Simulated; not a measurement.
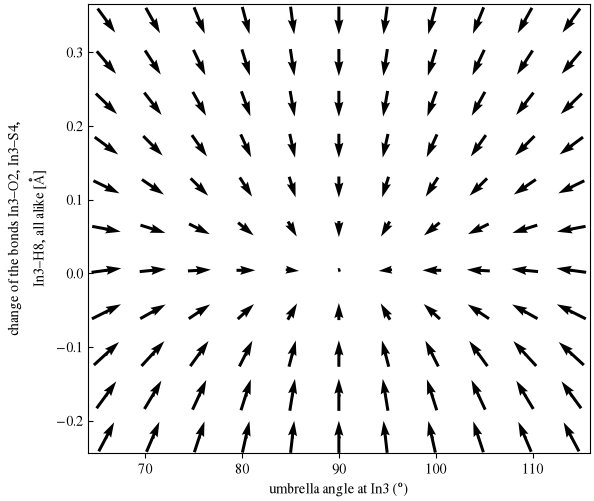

CH₅InOS, SMILES C[O][InH][SH]. 
- Coordinates scanned: (1) umbrella angle at In3 (between each of its bonds and their common axis; 90 is planar); (2) change of the bonds In3–O2, In3–S4, In3–H8, all alike.
- Nothing is relaxed (all other coordinates rigid).
- The scan uses an 11 × 11 grid.
- Points are written as (first, second).
- Computed with RKS PBE0-D4/def2-TZVP.

The picture shows dots at the grid points, arrows along the force (downhill), their lengths compressed.

> The arrows alone are given. Where is the energy lowest?

The arrows converge at about (90°, 0.000 Å) (read from the interpolated surface).

The energy map of the same scan:

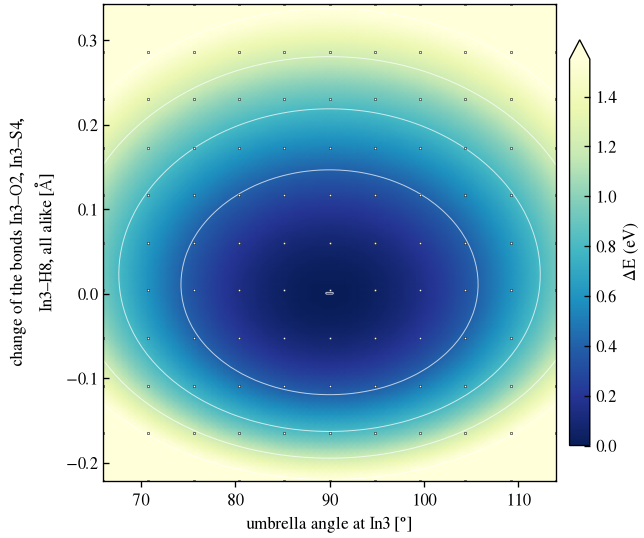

Energies are in eV, from the lowest grid point; between grid points the surface is interpolated.

Time and hardware: the run behind this (9 atoms in its input) took 39 min of wall time on one thread of Arm Neoverse N1. The host was shared with other jobs. The program was a development build.
